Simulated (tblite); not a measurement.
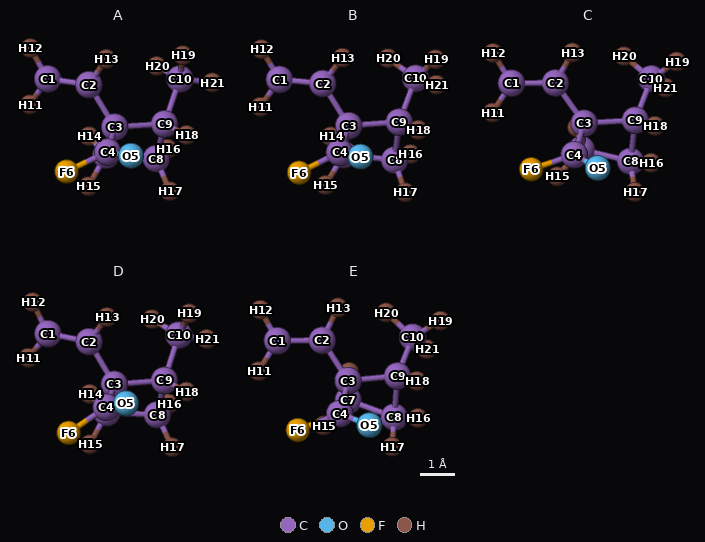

5 geometries from one relaxation of C8H11FO, in shuffled order. A ball-and-stick model, seen at a tilt.

Computed with tblite, GFN2-xTB geometry optimisation, gas phase. 

> Order the frames from highest to lowest energy.

E, C, B, D, A. They are steps 0, 19, 34, 47, 101, at +1.028 eV, +0.248 eV, +0.147 eV, +0.044 eV relative to the last. Over 101 geometry steps the energy falls by 1.028 eV. The atom that moves furthest after the best rigid fit is H14 (0.99 Å). By element the largest moves are H 0.99 Å, O 0.60 Å, C 0.44 Å, F 0.16 Å. Near-neighbour distances that change, for instance: C2–C3 1.447 → 1.505 Å, C3–C9 1.507 → 1.551 Å, C4–O5 1.213 → 1.181 Å, C10–H19 1.117 → 1.087 Å. Bond angles that change, for instance: C2–C3–C4 113.9° → 104.2°, C3–C4–O5 120.7° → 130.0°, H16–C8–H17 117.0° → 109.0°. Groups turn about C9–C10 by about 55°, C2–C3 by about 35°, C7–C8 by about 25°.
